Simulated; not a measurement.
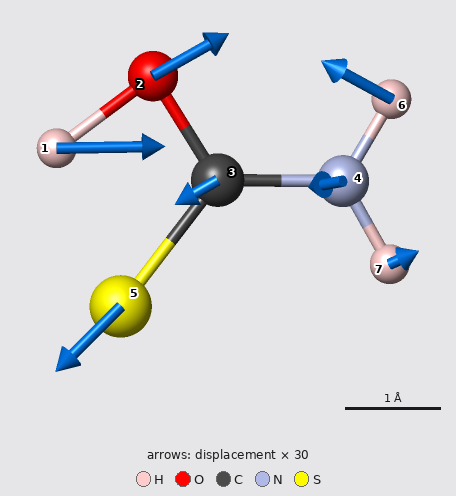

A constrained relaxation of CH₃NOS. The starting structure is drawn; blue arrows show the displacements, magnified 30 times. The two geometries are superimposed by the best rigid fit.

A ball-and-stick model, seen face on.

The reaction that was planned forms H1–S5 and breaks H1–O2 (atoms numbered from 1 in input order).

Computed with RKS PBE0-D4/def2-SVP. Set-up: held fixed: the distance between atoms 1 (H) and 5 (S), the distance between atoms 1 (H) and 2 (O), counting from 1; force threshold 0.08 eV/Å; at most 120 steps.

Question: What did the optimiser do to the structure, and how much energy did it gain?

Answer: Over 3 geometry steps the energy falls by 0.038 eV. The largest force component left free by the constraints goes from 0.67 to 0.047 eV/Å. The largest move after the best rigid fit is that of H1, 0.038 Å. By element the largest moves are H 0.038 Å, S 0.033 Å, O 0.031 Å, N 0.019 Å, C 0.018 Å. Near-neighbour distances that change, for instance: C3–S5 1.683 → 1.699 Å, N4–H6 1.007 → 1.012 Å, N4–H7 1.004 → 1.009 Å, C3–N4 1.328 → 1.332 Å. Bond angles that change, for instance: H1–O2–C3 85.4° → 82.4°, O2–C3–N4 122.5° → 120.0°, O2–C3–S5 110.2° → 112.4°.

Run time: the PBE0-D4/def2-SVP run behind this (7 atoms in its input) needed 4.9 s of wall time on 2 threads of Intel Xeon 6975P-C. The command was `dft run in.yaml --threads 2 --pin off --events-out ev --progress --plain --max-ram 4352MiB`. The host was shared, so the time is rough. The program was a development build.
